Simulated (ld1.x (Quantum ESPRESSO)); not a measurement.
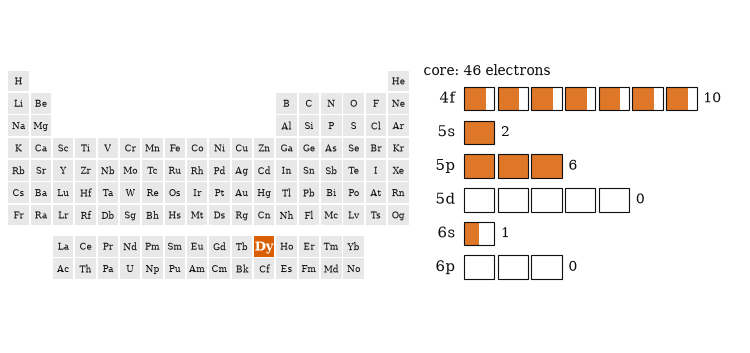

Left, the place of dysprosium in the periodic table; right, the valence shells of the reference configuration: a box for each of the 2l + 1 orbitals, shaded by the share of the shell that is filled, with the electron count at the right.

## Pseudopotential generation for Dy (part 1 of 2)

Dysprosium (Dy, Z = 66), core [Kr] 4d10, reference valence 4f10 5s2 5p6 5d0 6s1 6p0 (an ion of charge +1), valence charge 20. Computed at this level: ultrasoft potential, PBE, fully relativistic, made with ld1.x (Quantum ESPRESSO) 7.5.

**Input**
```
 &input
   title='Dy', zed=66., rel=2, dft='PBE', iswitch=3,
   config='[Xe] 4f10 5d0 6s1 6p0', rel_dist='average',
   nld=7, rlderiv=3.20, eminld=-6.0, emaxld=5.0, deld=0.02
 /
 &inputp
   pseudotype=3, tm=.true., lloc=-1, rcloc=1.15,
   nlcc=.false.,
   file_pseudopw='Dy.UPF', file_wfcaegen='ae.wfc', file_wfcncgen='nc.wfc', file_beta='beta', file_chi='chi', file_wfcusgen='us.wfc'
 /
8
5S  1  0   2.00   0.00  1.65  1.85  0.0
6S  2  0   1.00   0.00  1.65  1.85  0.0
5P  2  1   6.00   0.00  2.35  2.95  0.0
6P  3  1   0.00   0.00  2.35  2.95  0.0
5D  3  2   0.00   0.00  1.85  2.15  0.0
5D  3  2   0.00   0.65  1.85  2.15  0.0
4F  4  3  10.00   0.00  1.20  1.50  0.0
4F  4  3   0.00  -0.10  1.20  1.50  0.0
 &test
   configts(1)='4f10 5s2 5p6 5d0 6s1 6p0'
 /
```

**Input of the test run**
```
 &input
   title='Dy', zed=66., rel=2, dft='PBE', iswitch=2,
   config='[Xe] 4f10 5d0 6s1 6p0', rel_dist='average'
 /
 &test
   file_pseudo='Dy.UPF', nconf=8,
   configts(1)='4f10 5s2 5p6 5d0 6s1 6p0',
   configts(2)='4f10 5s2 5p6 5d0 6s2 6p0',
   configts(3)='4f10 5s2 5p6 5d0 6s0 6p0',
   configts(4)='4f9 5s2 5p6 5d0 6s0 6p0',
   configts(5)='4f10 5s2 5p5 5d0 6s2 6p0',
   configts(6)='4f10 5s2 5p6 5d0.5 6s1.5 6p0',
   configts(7)='4f9 5s2 5p6 5d1 6s1 6p0',
   configts(8)='4f9 5s2 5p6 5d0 6s2 6p0'
 /
```

Launched with:
```bash
ld1.x < Dy.in > Dy.out
```

**Log**
```
     Program LD1 v.7.5
     --------------------------- All-electron run ----------------------------

     Dy
     dirac relativistic calculation

     atomic number is 66.00
     dft =PBE   lsd =0 sic =0 latt =0  beta=0.20 tr2=1.0E-14
     Exchange-correlation= PBE
                           (   1   4   3   4   0   0   0)
     mesh =1265 r(mesh) = 100.51885 a.u. xmin = -7.00 dx = 0.01250
     1 Ry =  13.60569312 eV, c = 137.03599908

     n l j   nl                  e(Ry)          e(Ha)          e(eV)
     Spin orbit split results
     1 0 0.5 1S 1( 2.00)     -3940.2058     -1970.1029    -53609.2311
     2 0 0.5 2S 1( 2.00)      -656.1668      -328.0834     -8927.6039
     2 1 0.5 2P 1( 2.00)      -624.0152      -312.0076     -8490.1594
     2 1 1.5 2P 1( 4.00)      -565.1967      -282.5984     -7689.8929
     3 0 0.5 3S 1( 2.00)      -146.4170       -73.2085     -1992.1048
     3 1 0.5 3P 1( 2.00)      -132.4059       -66.2030     -1801.4746
     3 1 1.5 3P 1( 4.00)      -120.1905       -60.0953     -1635.2751
     4 0 0.5 4S 1( 2.00)       -29.3371       -14.6685      -399.1514
     4 1 0.5 4P 1( 2.00)       -23.8121       -11.9061      -323.9808
     4 1 1.5 4P 1( 4.00)       -21.0829       -10.5415      -286.8480
     3 2 1.5 3D 1( 4.00)       -96.1366       -48.0683     -1308.0044
     3 2 2.5 3D 1( 6.00)       -93.4694       -46.7347     -1271.7160
     5 0 0.5 5S 1( 2.00)        -4.0661        -2.0331       -55.3223
     5 1 0.5 5P 1( 2.00)        -2.5832        -1.2916       -35.1460
     5 1 1.5 5P 1( 4.00)        -2.2386        -1.1193       -30.4573
     4 2 1.5 4D 1( 4.00)       -11.9930        -5.9965      -163.1732
     4 2 2.5 4D 1( 6.00)       -11.4989        -5.7495      -156.4507
     4 3 2.5 4F 1( 4.29)        -0.7365        -0.3682       -10.0206
     4 3 3.5 4F 1( 5.71)        -0.6719        -0.3360        -9.1421
     5 2 1.5 5D 1( 0.00)        -0.5162        -0.2581        -7.0229
     5 2 2.5 5D 1( 0.00)        -0.4968        -0.2484        -6.7599
     6 0 0.5 6S 1( 1.00)        -0.6500        -0.3250        -8.8434
     6 1 0.5 6P 1( 0.00)        -0.4188        -0.2094        -5.6986
     6 1 1.5 6P 1( 0.00)        -0.3907        -0.1954        -5.3162
     Averaged results
     1 0     1S 1( 2.00)     -3940.2058     -1970.1029    -53609.2311
     2 0     2S 1( 2.00)      -656.1668      -328.0834     -8927.6039
     2 1     2P 1( 6.00)      -584.8029      -292.4014     -7956.6484
     3 0     3S 1( 2.00)      -146.4170       -73.2085     -1992.1048
     3 1     3P 1( 6.00)      -124.2623       -62.1312     -1690.6749
     4 0     4S 1( 2.00)       -29.3371       -14.6685      -399.1514
     4 1     4P 1( 6.00)       -21.9927       -10.9963      -299.2256
     3 2     3D 1(10.00)       -94.5363       -47.2681     -1286.2314
     5 0     5S 1( 2.00)        -4.0661        -2.0331       -55.3223
     5 1     5P 1( 6.00)        -2.3534        -1.1767       -32.0202
     4 2     4D 1(10.00)       -11.6966        -5.8483      -159.1397
     4 3     4F 1(10.00)        -0.6996        -0.3498        -9.5186
     5 2     5D 1( 0.00)        -0.5046        -0.2523        -6.8651
     6 0     6S 1( 1.00)        -0.6500        -0.3250        -8.8434
     6 1     6P 1( 0.00)        -0.4001        -0.2001        -5.4436

     final scf error:  6.2E-15 reached in  28 iterations

     Etot =  -24336.009253 Ry,  -12168.004626 Ha, -331108.273729 eV

     Ekin =   26699.842776 Ry,   13349.921388 Ha,  363269.867238 eV
     Encl =  -59982.856873 Ry,  -29991.428436 Ha, -816108.343253 eV
     Eh   =    9475.630729 Ry,    4737.815365 Ha,  128922.523847 eV
     Exc  =    -528.625884 Ry,    -264.312942 Ha,   -7192.321561 eV

     normalization and overlap integrals

     s(1S/1S) =  1.000000  <r> =   0.0211  <r2> =    0.0006  r(max) =   0.0134
     s(2S/2S) =  1.000000  <r> =   0.0892  <r2> =    0.0095  r(max) =   0.0760
     s(2P/2P) =  1.000000  <r> =   0.0744  <r2> =    0.0068  r(max) =   0.0577
     s(2P/2P) =  1.000000  <r> =   0.0814  <r2> =    0.0081  r(max) =   0.0638
     s(3S/3S) =  1.000000  <r> =   0.2341  <r2> =    0.0628  r(max) =   0.2145
     s(3P/3P) =  1.000000  <r> =   0.2238  <r2> =    0.0583  r(max) =   0.2040
     s(3P/3P) =  1.000000  <r> =   0.2371  <r2> =    0.0652  r(max) =   0.2145
     s(4S/4S) =  1.000000  <r> =   0.5298  <r2> =    0.3172  r(max) =   0.4955
     s(4P/4P) =  1.000000  <r> =   0.5404  <r2> =    0.3326  r(max) =   0.4955
     s(4P/4P) =  1.000000  <r> =   0.5710  <r2> =    0.3711  r(max) =   0.5275
     s(3D/3D) =  1.000000  <r> =   0.2096  <r2> =    0.0517  r(max) =   0.1712
     s(3D/3D) =  1.000000  <r> =   0.2138  <r2> =    0.0536  r(max) =   0.1734
     s(5S/5S) =  1.000000  <r> =   1.3020  <r2> =    1.9101  r(max) =   1.1593
     s(5P/5P) =  1.000000  <r> =   1.4707  <r2> =    2.4629  r(max) =   1.2653
     s(5P/5P) =  1.000000  <r> =   1.5766  <r2> =    2.8336  r(max) =   1.3470
     s(4D/4D) =  1.000000  <r> =   0.6036  <r2> =    0.4232  r(max) =   0.5275
     s(4D/4D) =  1.000000  <r> =   0.6145  <r2> =    0.4386  r(max) =   0.5408
     s(4F/4F) =  1.000000  <r> =   0.8644  <r2> =    1.0276  r(max) =   0.5341
     s(4F/4F) =  1.000000  <r> =   0.8847  <r2> =    1.0871  r(max) =   0.5408
     s(5D/5D) =  1.000000  <r> =   2.7499  <r2> =    9.1694  r(max) =   1.9845
     s(5D/5D) =  1.000000  <r> =   2.8360  <r2> =    9.7487  r(max) =   2.0347
     s(6S/6S) =  1.000000  <r> =   3.7185  <r2> =   15.5738  r(max) =   3.2312
     s(6P/6P) =  1.000000  <r> =   4.6498  <r2> =   24.3869  r(max) =   4.0465
     s(6P/6P) =  1.000000  <r> =   4.9081  <r2> =   27.1196  r(max) =   4.2539

     ------------------------ End of All-electron run ------------------------

     --------------------- Generating US pseudopotential ---------------------

      Generating local potential from pseudized AE potential:
      Matching radius rcloc =   1.1500

      Local pseudo, rcloc= 1.145 Estimated cut-off energy=    18.76 Ry

     Fully relativistic calculation: |psi|^2

     Wfc 5S LC norm =  0.99972027 SC norm =  0.00027972 missing  0.00000001

     Wfc 6S LC norm =  0.99996539 SC norm =  0.00003259 missing  0.00000202

     Wfc 5P LC norm =  0.99978190 SC norm =  0.00021808 missing  0.00000003

     Wfc 5P LC norm =  0.99980952 SC norm =  0.00019033 missing  0.00000015

     Wfc 6P LC norm =  0.99997806 SC norm =  0.00002161 missing  0.00000033

     Wfc 6P LC norm =  0.99997988 SC norm =  0.00001710 missing  0.00000302

     Wfc 5D LC norm =  0.99993681 SC norm =  0.00006316 missing  0.00000004

     Wfc 5D LC norm =  0.99994085 SC norm =  0.00005590 missing  0.00000325

     Wfc 4F LC norm =  0.99942950 SC norm =  0.00057050 missing  0.00000000

     Wfc 4F LC norm =  0.99944417 SC norm =  0.00055572 missing  0.00000011

      Wfc   5S  rcut= 1.666  Using Troullier-Martins method
      Wfc-us  5S rcutus= 1.841  Estimated cut-off energy=    15.68 Ry

      Wfc   6S  rcut= 1.666  Using Troullier-Martins method
      Wfc-us  6S rcutus= 1.841  Estimated cut-off energy=    30.04 Ry

      Wfc   5P  rcut= 2.364  Using Troullier-Martins method
      Wfc-us  5P rcutus= 2.960  Estimated cut-off energy=    10.14 Ry

      Wfc   5P  rcut= 2.364  Using Troullier-Martins method
      Wfc-us  5P rcutus= 2.960  Estimated cut-off energy=    10.00 Ry

      Wfc   6P  rcut= 2.364  Using Troullier-Martins method
      Wfc-us  6P rcutus= 2.960  Estimated cut-off energy=     7.81 Ry

      Wfc   6P  rcut= 2.364  Using Troullier-Martins method
      Wfc-us  6P rcutus= 2.960  Estimated cut-off energy=    18.88 Ry

      Wfc   5D  rcut= 1.841  Using Troullier-Martins method
      Wfc-us  5D rcutus= 2.139  Estimated cut-off energy=    24.39 Ry

      Wfc   5D  rcut= 1.841  Using Troullier-Martins method
      Wfc-us  5D rcutus= 2.139  Estimated cut-off energy=    24.32 Ry

      Wfc   5D  rcut= 1.841  Using Troullier-Martins method
      Wfc-us  5D rcutus= 2.139  Estimated cut-off energy=    27.81 Ry

      Wfc   5D  rcut= 1.841  Using Troullier-Martins method
      Wfc-us  5D rcutus= 2.139  Estimated cut-off energy=    27.47 Ry

      Wfc   4F  rcut= 1.204  Using Troullier-Martins method
      Wfc-us  4F rcutus= 1.507  Estimated cut-off energy=    70.22 Ry

      Wfc   4F  rcut= 1.204  Using Troullier-Martins method
      Wfc-us  4F rcutus= 1.507  Estimated cut-off energy=    70.12 Ry

      Wfc   4F  rcut= 1.204  Using Troullier-Martins method
      Wfc-us  4F rcutus= 1.507  Estimated cut-off energy=    92.49 Ry

      Wfc   4F  rcut= 1.204  Using Troullier-Martins method
      Wfc-us  4F rcutus= 1.507  Estimated cut-off energy=    86.99 Ry

     ------------------- End of pseudopotential generation -------------------

     --------------------------- All-electron run ----------------------------

     Dy
     dirac relativistic calculation

     atomic number is 66.00
     dft =PBE   lsd =0 sic =0 latt =0  beta=0.20 tr2=1.0E-14
     Exchange-correlation= PBE
                           (   1   4   3   4   0   0   0)
     mesh =1265 r(mesh) = 100.51885 a.u. xmin = -7.00 dx = 0.01250
     1 Ry =  13.60569312 eV, c = 137.03599908

     n l j   nl                  e(Ry)          e(Ha)          e(eV)
     Spin orbit split results
     1 0 0.5 1S 1( 2.00)     -3940.2058     -1970.1029    -53609.2311
     2 0 0.5 2S 1( 2.00)      -656.1668      -328.0834     -8927.6039
     2 1 0.5 2P 1( 2.00)      -624.0152      -312.0076     -8490.1594
     2 1 1.5 2P 1( 4.00)      -565.1967      -282.5984     -7689.8929
     3 0 0.5 3S 1( 2.00)      -146.4170       -73.2085     -1992.1048
     3 1 0.5 3P 1( 2.00)      -132.4059       -66.2030     -1801.4746
     3 1 1.5 3P 1( 4.00)      -120.1905       -60.0953     -1635.2751
     4 0 0.5 4S 1( 2.00)       -29.3371       -14.6685      -399.1514
     4 1 0.5 4P 1( 2.00)       -23.8121       -11.9061      -323.9808
     4 1 1.5 4P 1( 4.00)       -21.0829       -10.5415      -286.8480
     3 2 1.5 3D 1( 4.00)       -96.1366       -48.0683     -1308.0044
     3 2 2.5 3D 1( 6.00)       -93.4694       -46.7347     -1271.7160
     5 0 0.5 5S 1( 2.00)        -4.0661        -2.0331       -55.3223
     5 1 0.5 5P 1( 2.00)        -2.5832        -1.2916       -35.1460
     5 1 1.5 5P 1( 4.00)        -2.2386        -1.1193       -30.4573
     4 2 1.5 4D 1( 4.00)       -11.9930        -5.9965      -163.1732
     4 2 2.5 4D 1( 6.00)       -11.4989        -5.7495      -156.4507
     4 3 2.5 4F 1( 4.29)        -0.7365        -0.3682       -10.0206
     4 3 3.5 4F 1( 5.71)        -0.6719        -0.3360        -9.1421
     5 2 1.5 5D 1( 0.00)        -0.5162        -0.2581        -7.0229
     5 2 2.5 5D 1( 0.00)        -0.4968        -0.2484        -6.7599
     6 0 0.5 6S 1( 1.00)        -0.6500        -0.3250        -8.8434
     6 1 0.5 6P 1( 0.00)        -0.4188        -0.2094        -5.6986
     6 1 1.5 6P 1( 0.00)        -0.3907        -0.1954        -5.3162
     Averaged results
     1 0     1S 1( 2.00)     -3940.2058     -1970.1029    -53609.2311
     2 0     2S 1( 2.00)      -656.1668      -328.0834     -8927.6039
     2 1     2P 1( 6.00)      -584.8029      -292.4014     -7956.6484
     3 0     3S 1( 2.00)      -146.4170       -73.2085     -1992.1048
     3 1     3P 1( 6.00)      -124.2623       -62.1312     -1690.6749
     4 0     4S 1( 2.00)       -29.3371       -14.6685      -399.1514
     4 1     4P 1( 6.00)       -21.9927       -10.9963      -299.2256
     3 2     3D 1(10.00)       -94.5363       -47.2681     -1286.2314
     5 0     5S 1( 2.00)        -4.0661        -2.0331       -55.3223
     5 1     5P 1( 6.00)        -2.3534        -1.1767       -32.0202
     4 2     4D 1(10.00)       -11.6966        -5.8483      -159.1397
     4 3     4F 1(10.00)        -0.6996        -0.3498        -9.5186
     5 2     5D 1( 0.00)        -0.5046        -0.2523        -6.8651
     6 0     6S 1( 1.00)        -0.6500        -0.3250        -8.8434
     6 1     6P 1( 0.00)        -0.4001        -0.2001        -5.4436

     final scf error:  6.2E-15 reached in  28 iterations

     Etot =  -24336.009253 Ry,  -12168.004626 Ha, -331108.273729 eV

     Ekin =   26699.842776 Ry,   13349.921388 Ha,  363269.867238 eV
     Encl =  -59982.856873 Ry,  -29991.428436 Ha, -816108.343253 eV
     Eh   =    9475.630729 Ry,    4737.815365 Ha,  128922.523847 eV
     Exc  =    -528.625884 Ry,    -264.312942 Ha,   -7192.321561 eV

     normalization and overlap integrals

     s(1S/1S) =  1.000000  <r> =   0.0211  <r2> =    0.0006  r(max) =   0.0134
     s(2S/2S) =  1.000000  <r> =   0.0892  <r2> =    0.0095  r(max) =   0.0760
     s(2P/2P) =  1.000000  <r> =   0.0744  <r2> =    0.0068  r(max) =   0.0577
     s(2P/2P) =  1.000000  <r> =   0.0814  <r2> =    0.0081  r(max) =   0.0638
     s(3S/3S) =  1.000000  <r> =   0.2341  <r2> =    0.0628  r(max) =   0.2145
     s(3P/3P) =  1.000000  <r> =   0.2238  <r2> =    0.0583  r(max) =   0.2040
     s(3P/3P) =  1.000000  <r> =   0.2371  <r2> =    0.0652  r(max) =   0.2145
     s(4S/4S) =  1.000000  <r> =   0.5298  <r2> =    0.3172  r(max) =   0.4955
     s(4P/4P) =  1.000000  <r> =   0.5404  <r2> =    0.3326  r(max) =   0.4955
     s(4P/4P) =  1.000000  <r> =   0.5710  <r2> =    0.3711  r(max) =   0.5275
     s(3D/3D) =  1.000000  <r> =   0.2096  <r2> =    0.0517  r(max) =   0.1712
     s(3D/3D) =  1.000000  <r> =   0.2138  <r2> =    0.0536  r(max) =   0.1734
     s(5S/5S) =  1.000000  <r> =   1.3020  <r2> =    1.9101  r(max) =   1.1593
     s(5P/5P) =  1.000000  <r> =   1.4707  <r2> =    2.4629  r(max) =   1.2653
     s(5P/5P) =  1.000000  <r> =   1.5766  <r2> =    2.8336  r(max) =   1.3470
     s(4D/4D) =  1.000000  <r> =   0.6036  <r2> =    0.4232  r(max) =   0.5275
     s(4D/4D) =  1.000000  <r> =   0.6145  <r2> =    0.4386  r(max) =   0.5408
     s(4F/4F) =  1.000000  <r> =   0.8644  <r2> =    1.0276  r(max) =   0.5341
     s(4F/4F) =  1.000000  <r> =   0.8847  <r2> =    1.0871  r(max) =   0.5408
     s(5D/5D) =  1.000000  <r> =   2.7499  <r2> =    9.1694  r(max) =   1.9845
     s(5D/5D) =  1.000000  <r> =   2.8360  <r2> =    9.7487  r(max) =   2.0347
     s(6S/6S) =  1.000000  <r> =   3.7185  <r2> =   15.5738  r(max) =   3.2312
     s(6P/6P) =  1.000000  <r> =   4.6498  <r2> =   24.3869  r(max) =   4.0465
     s(6P/6P) =  1.000000  <r> =   4.9081  <r2> =   27.1196  r(max) =   4.2539

     ------------------------ End of All-electron run ------------------------

     Computing logarithmic derivative in   3.21110

       Warning: n=1, l=0 expected 0 nodes, found 1
       Setting wfc to zero for this iteration
       (This warning will only be printed once per wavefunction)

       Warning: n=2, l=1 expected 0 nodes, found 1
       Setting wfc to zero for this iteration
       (This warning will only be printed once per wavefunction)

       Warning: n=3, l=1 expected 1 nodes, found 2
       Setting wfc to zero for this iteration
       (This warning will only be printed once per wavefunction)

       Zero norm: self consistency problem; state:  9 (l=  1, j=0.5)
       Zero norm: self consistency problem; state: 10 (l=  1, j=1.5)
     Computing logarithmic derivative in   3.21110
     Computing the partial wave expansion
     R is outside the sphere for l=    0 j= 0.50
     R is outside the sphere for l=    0 j= 0.50
     R is outside the sphere for l=    1 j= 0.50
     R is outside the sphere for l=    1 j= 0.50
     R is outside the sphere for l=    1 j= 1.50
     R is outside the sphere for l=    1 j= 1.50
     R is outside the sphere for l=    2 j= 1.50
     R is outside the sphere for l=    2 j= 1.50
     R is outside the sphere for l=    2 j= 2.50
     R is outside the sphere for l=    2 j= 2.50
     R is outside the sphere for l=    3 j= 2.50
     R is outside the sphere for l=    3 j= 2.50
     R is outside the sphere for l=    3 j= 3.50
     R is outside the sphere for l=    3 j= 3.50

     ---------------------- Testing the pseudopotential ----------------------

     Dy
     dirac relativistic calculation

     atomic number is 66.00   valence charge is 20.00
     dft =PBE   lsd =0 sic =0 latt =0  beta=0.20 tr2=1.0E-14
     mesh =1265 r(mesh) = 100.51885 xmin = -7.00 dx = 0.01250

     n l  j  nl             e AE (Ry)       e PS (Ry)    De AE-PS (Ry)
     4 3 2.5 4F   1( 4.29)       -0.73650       -0.81089        0.07439  !
     4 3 3.5 4F   1( 5.71)       -0.67193       -0.74572        0.07379  !
     1 0 0.5 5S   1( 2.00)       -4.06612       -4.12605        0.05994  !
     2 1 0.5 5P   1( 2.00)       -2.58318       -2.63898        0.05579  !
     2 1 1.5 5P   1( 4.00)       -2.23857       -2.29188        0.05331  !
     3 2 1.5 5D   1( 0.00)       -0.51617       -0.55106        0.03489  !
     3 2 2.5 5D   1( 0.00)       -0.49684       -0.53086        0.03402  !
     2 0 0.5 6S   1( 1.00)       -0.64998       -0.58898       -0.06099  !
     3 1 0.5 6P   1( 0.00)       -0.41884       -0.41884        0.00000
     3 1 1.5 6P   1( 0.00)       -0.39073       -0.39073        0.00000

     eps = 6.0E-15  iter = 45

     Etot =  -24336.009253 Ry,  -12168.004626 Ha, -331108.273729 eV
     Etotps =  -290.776137 Ry,    -145.388068 Ha,   -3956.210884 eV

     Ekin =      54.181563 Ry,      27.090781 Ha,     737.177717 eV
     Encl =    -759.097684 Ry,    -379.548842 Ha,  -10328.050143 eV
     Ehrt =     268.590408 Ry,     134.295204 Ha,    3654.358673 eV
     Ecxc =     -29.257001 Ry,     -14.628500 Ha,    -398.061771 eV
     Epseu=     174.806577 Ry,      87.403288 Ha,    2378.364641 eV

     ---------------------- End of pseudopotential test ----------------------
```

**Output of the test run (extracts)**
```
     ---------------------- Testing the pseudopotential ----------------------

     Dy
     dirac relativistic calculation

     atomic number is 66.00   valence charge is 20.00
     dft =PBE   lsd =0 sic =0 latt =0  beta=0.20 tr2=1.0E-14
     mesh =1265 r(mesh) = 100.51885 xmin = -7.00 dx = 0.01250

     n l  j  nl             e AE (Ry)       e PS (Ry)    De AE-PS (Ry)
     4 3 2.5 4F   1( 4.29)       -0.73650       -0.81089        0.07439  !
     4 3 3.5 4F   1( 5.71)       -0.67193       -0.74572        0.07379  !
     1 0 0.5 5S   1( 2.00)       -4.06612       -4.12605        0.05994  !
     2 1 0.5 5P   1( 2.00)       -2.58318       -2.63898        0.05579  !
     2 1 1.5 5P   1( 4.00)       -2.23857       -2.29188        0.05331  !
     3 2 1.5 5D   1( 0.00)       -0.51617       -0.55106        0.03489  !
     3 2 2.5 5D   1( 0.00)       -0.49684       -0.53086        0.03402  !
     2 0 0.5 6S   1( 1.00)       -0.64998       -0.58898       -0.06099  !
     3 1 0.5 6P   1( 0.00)       -0.41884       -0.41884        0.00000
     3 1 1.5 6P   1( 0.00)       -0.39073       -0.39073        0.00000

     eps = 3.7E-15  iter = 45

     Etot =  -24336.009253 Ry,  -12168.004626 Ha, -331108.273729 eV
     Etotps =  -290.776137 Ry,    -145.388068 Ha,   -3956.210884 eV

     Ekin =      54.181563 Ry,      27.090781 Ha,     737.177717 eV
     Encl =    -759.097684 Ry,    -379.548842 Ha,  -10328.050143 eV
     Ehrt =     268.590408 Ry,     134.295204 Ha,    3654.358673 eV
     Ecxc =     -29.257001 Ry,     -14.628500 Ha,    -398.061771 eV
     Epseu=     174.806577 Ry,      87.403288 Ha,    2378.364641 eV

     ---------------------- End of pseudopotential test ----------------------
```

(Continued in part 2.) Outcome of the run: generated, but the overlap operator is not positive, so unusable; the Bessel test doesn't meet the 5s level; the pseudo-atom misses its reference levels by up to 1.01 eV (4f); ld1.x warns of wrong node counts.

Time and hardware: the calculation behind this took 2.7 s of wall time on one thread (processor not recorded).
